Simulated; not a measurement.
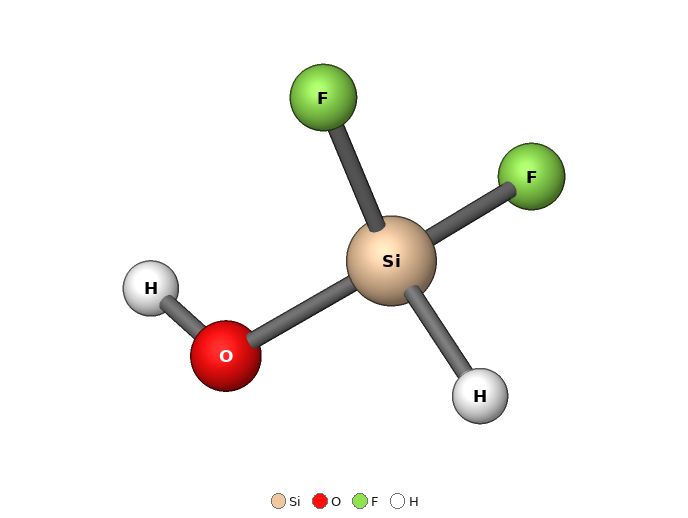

Harmonic vibrations computed with RKS PBE0-D4/def2-TZVP at a stationary point of the same level.

Q: Is this a minimum or a saddle point?

A: A minimum: no imaginary frequency, and the lowest mode lies at 175 cm⁻¹.

Q: How many vibrational modes are there, and where do they lie?

A: 12 modes: 175, 311, 331, 396, 758, 831, 840, 889, 963, 1006, 2353, 3928 cm⁻¹.

The PBE0-D4/def2-TZVP vibrational analysis behind this (6 atoms in its input) took 56 s (wall time) on 4 threads of AMD EPYC. The host was shared with other jobs. The program was a development build.
